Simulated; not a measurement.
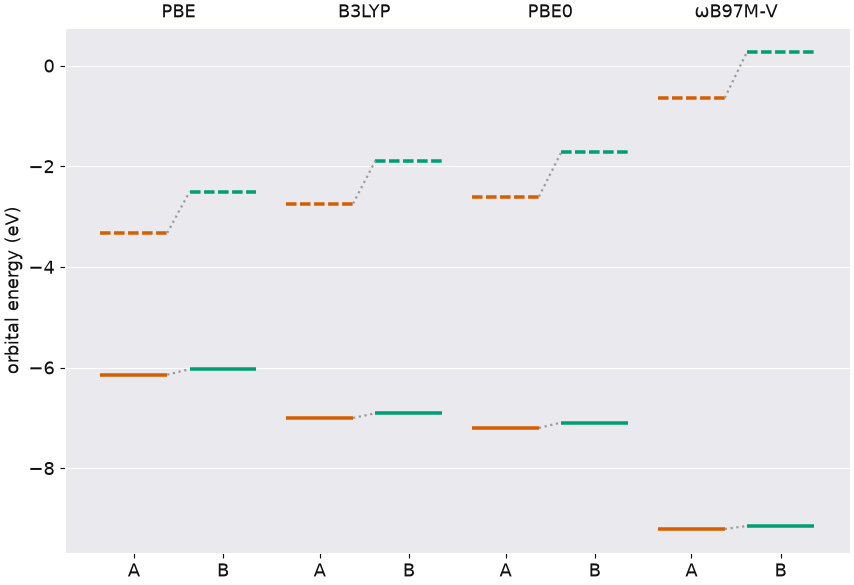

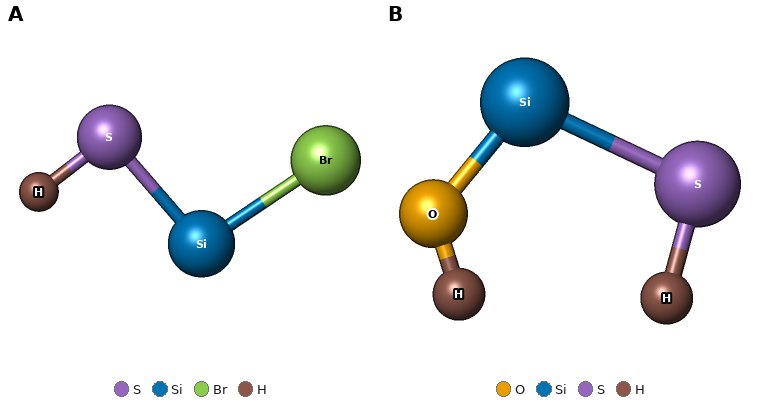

One change: A, SiHSBr (SMILES S[Si]Br), becomes B, SiH₂SO (SMILES O[Si]S). Br on Si is replaced by OH. HOMO (solid) and LUMO (dashed) computed in def2-TZVPP at PBE0-D4/def2-TZVP geometries, both minima by their frequencies, gas phase. Empty levels above zero depend strongly on the basis.

Question: What does the change do to HOMO and LUMO?

Answer: PBE: the HOMO rises by 0.11 eV, the LUMO rises by 0.82 eV, and the separation goes from 2.82 to 3.53 eV. B3LYP: the HOMO rises by 0.10 eV, the LUMO rises by 0.85 eV, and the separation goes from 4.26 to 5.02 eV. PBE0: the HOMO rises by 0.11 eV, the LUMO rises by 0.88 eV, and the separation goes from 4.60 to 5.37 eV. ωB97M-V: the HOMO rises by 0.06 eV, the LUMO rises by 0.92 eV, and the separation goes from 8.57 to 9.43 eV.

Question: Do the functionals agree on the effect?

Answer: They agree on the direction for both levels; the HOMO shift lies between 0.06 and 0.11 eV and the LUMO shift between 0.82 and 0.92 eV, while the separations themselves differ by up to 5.9 eV between functionals.
